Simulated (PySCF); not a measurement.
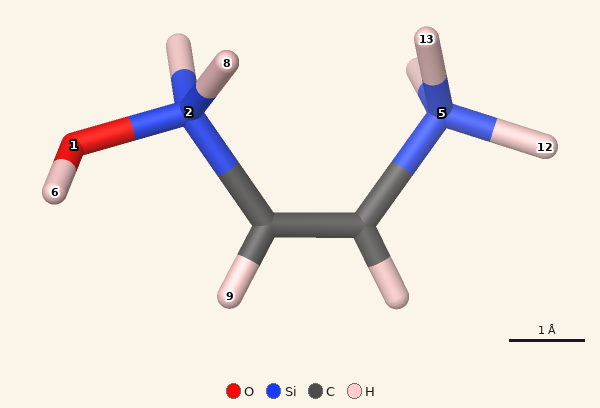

Figure 1. The structure (stick view, seen at a tilt; atoms are numbered from 1 in the order of the input). Bond lengths as drawn: C–C 1.33 Å, C–H 1.09 Å, C–Si 1.88 Å, H–O 0.95 Å, H–Si 1.46 to 1.47 Å and O–Si 1.63 Å.

## Run report: C$_{2}$H$_{8}$OSi$_{2}$, NMR shielding calculation

C$_{2}$H$_{8}$OSi$_{2}$, computed with GIAO BP86/def2-TZVP NMR shielding, non-relativistic, gas phase (PySCF 2.14.0).

Some settings of this run were made unusual or wrong on purpose. The geometry comes from this level: GFN2-xTB. Figures and captions count atoms from 1; the log counts them from 0 in places.

Input:
```
{"job": {"kind": "nmr", "xc": "BP86", "basis": "def2-TZVP", "pop": false, "scf": {"aux": "def2-universal-jfit", "max_cycle": 57}, "grid": 0}, "charge": 0, "multiplicity": 1}
O      2.955564    -0.404939    -0.535701
Si     1.413514    -0.661433    -0.075181
C      0.423076     0.934071    -0.232802
C     -0.894918     1.065399    -0.095469
Si    -2.117732    -0.309515     0.290899
H      3.504340     0.259143    -0.128648
H      1.009927    -1.686308    -1.027921
H      1.378296    -1.116489     1.320371
H      0.999900     1.826470    -0.472392
H     -1.327096     2.054569    -0.226501
H     -2.405813    -1.072952    -0.927324
H     -3.354471     0.317200     0.772090
H     -1.588977    -1.204730     1.320853
```

The first line tells a small driver script what to run in PySCF; the rest is the geometry in Å.

Run as:
```bash
OMP_NUM_THREADS=1 python <driver script> task.json out
```

Output:
```
final grid: 11472 points
cycle   1  E = -735.2100859736  dE =  3.099e-01  |g| = 9.459e-01  |ddm| = 2.729e+00
cycle   2  E = -734.6042381870  dE =  6.058e-01  |g| = 1.948e+00  |ddm| = 4.763e+00
cycle   3  E = -735.3680435458  dE = -7.638e-01  |g| = 2.270e-01  |ddm| = 4.338e+00
cycle   4  E = -735.3763723673  dE = -8.329e-03  |g| = 1.238e-01  |ddm| = 3.013e-01
cycle   5  E = -735.3802307027  dE = -3.858e-03  |g| = 2.705e-02  |ddm| = 1.094e-01
cycle   6  E = -735.3803765822  dE = -1.459e-04  |g| = 1.884e-02  |ddm| = 3.443e-02
cycle   7  E = -735.3804707958  dE = -9.421e-05  |g| = 3.882e-03  |ddm| = 1.285e-02
cycle   8  E = -735.3804746784  dE = -3.883e-06  |g| = 7.559e-04  |ddm| = 4.499e-03
cycle   9  E = -735.3804748246  dE = -1.462e-07  |g| = 1.774e-04  |ddm| = 7.452e-04
cycle  10  E = -735.3804748342  dE = -9.533e-09  |g| = 3.873e-05  |ddm| = 2.227e-04
cycle  11  E = -735.3804748346  dE = -4.428e-10  |g| = 9.905e-06  |ddm| = 5.118e-05
converged SCF energy = -735.3804748346

GIAO shielding tensors (ppm)
atom      isotropic    diamagn.    paramagn.     s11        s22        s33       span
  0 O      311.573     379.049     -67.476    290.845    310.438    333.434     42.589
  1 Si     344.304     876.033    -531.729    301.789    314.749    416.374    114.585
  2 C       23.994     252.323    -228.329    -83.162      9.634    145.511    228.673
  3 C       39.033     250.279    -211.247    -71.566     13.500    175.163    246.729
  4 Si     404.000     878.623    -474.623    381.835    390.955    439.211     57.376
  5 H       31.557      29.767       1.791     24.568     26.641     43.463     18.896
  6 H       26.319      30.567      -4.248     22.830     26.317     29.810      6.980
  7 H       25.825      30.797      -4.972     22.325     25.622     29.528      7.203
  8 H       24.403      31.539      -7.136     20.775     25.133     27.302      6.526
  9 H       24.521      30.102      -5.581     22.311     24.152     27.099      4.788
 10 H       27.382      29.845      -2.463     24.754     25.954     31.439      6.685
 11 H       27.515      29.420      -1.905     24.746     25.829     31.971      7.225
 12 H       27.446      30.451      -3.006     24.484     26.884     30.968      6.484
```

What the run reported:

- outcome: converged
- total energy: −735.380475 hartree
- HOMO: −6.87 eV
- LUMO: −2.05 eV
- dipole moment: 1.80 D
- isotropic shielding, O: 311.6 ppm
- isotropic shielding, Si: 344.3 to 404.0 ppm
- isotropic shielding, C: 24.0 to 39.0 ppm
- isotropic shielding, H: 24.4 to 31.6 ppm
- hardware: 1 CPU thread, shared host
- wall time: 19 s
- peak memory: 0.58 GiB

Diagnosis:

Some settings of this run were drawn to be unusual or wrong; see grid = 0. It converged; results that depend on the unusual settings are not reference values.

Hardware: one thread of Intel Xeon Platinum 8488C. The machine was shared with other jobs.
